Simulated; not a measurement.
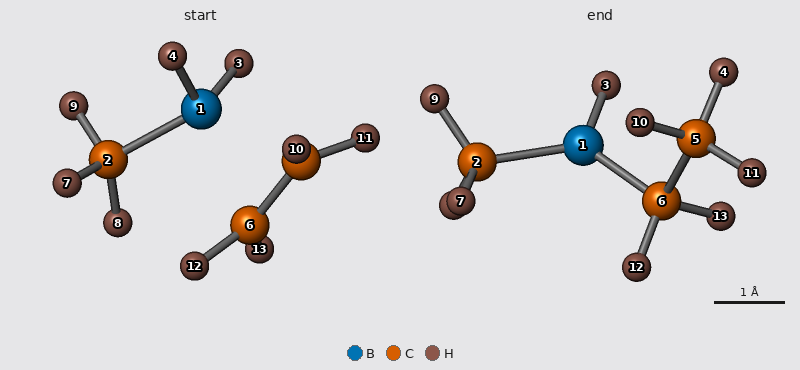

The structure of C₃H₉B (started from a transition state, displaced along its imaginary mode) before (left) and after (right) a relaxation, at one scale.

The picture is a ball-and-stick view, seen at a tilt.

The calculation used RKS PBE0-D4/def2-TZVP.

Input
```yaml
crystal:
  periodic: [false, false, false]
  atoms:
    - {symbol: B, position_ang: [-0.409531, -0.551082, 0.288770]}
    - {symbol: C, position_ang: [0.687524, -1.093316, -0.725158]}
    - {symbol: H, position_ang: [-1.561608, -0.871604, -0.046436]}
    - {symbol: H, position_ang: [-0.087075, -1.107560, 1.365903]}
    - {symbol: C, position_ang: [-0.629034, 1.158607, 0.898420]}
    - {symbol: C, position_ang: [0.105901, 1.132911, -0.188265]}
    - {symbol: H, position_ang: [1.689295, -1.035032, -0.276943]}
    - {symbol: H, position_ang: [0.764812, -0.555587, -1.701207]}
    - {symbol: H, position_ang: [0.368865, -2.107261, -0.901389]}
    - {symbol: H, position_ang: [-0.164914, 1.283026, 1.872053]}
    - {symbol: H, position_ang: [-1.684839, 1.429819, 0.813341]}
    - {symbol: H, position_ang: [1.222113, 1.132758, -0.188863]}
    - {symbol: H, position_ang: [-0.301412, 1.184222, -1.210125]}
basis:
  gaussian: {orbitals: def2-TZVP}
hamiltonian: {xc: pbe0, dispersion: d4}
relax: {f_tol: 0.005, max_steps: 200}
```

**Summarise the run.**

The energy falls by 43.7 kcal/mol in 30 accepted moves (33 points after the start). The largest force component goes from 3.2 to 0.00053 eV/Å. The line search rejected the trial steps at points 17, 24, 28 of the run, counted from 0. The atom that moves furthest after the best rigid fit is H4 (2.18 Å). Largest moves by element: H 2.18 Å, B 0.93 Å, C 0.47 Å. Near-neighbour distances that change, for instance: B1–H4 1.255 → 2.729 Å, H4–C5 2.377 → 1.093 Å, B1–C5 1.828 → 2.490 Å, B1–C6 1.825 → 1.563 Å. New bonds form: H4–C5 (2.38 → 1.09 Å). Bonds break: B1–H4 (1.25 → 2.73 Å). Bond angles that change, for instance: C5–C6–H13 124.1° → 108.4°, C5–C6–H12 124.1° → 109.0°, B1–C2–H9 102.8° → 114.2°. The run took of the order of 4 core-minutes on a shared host.
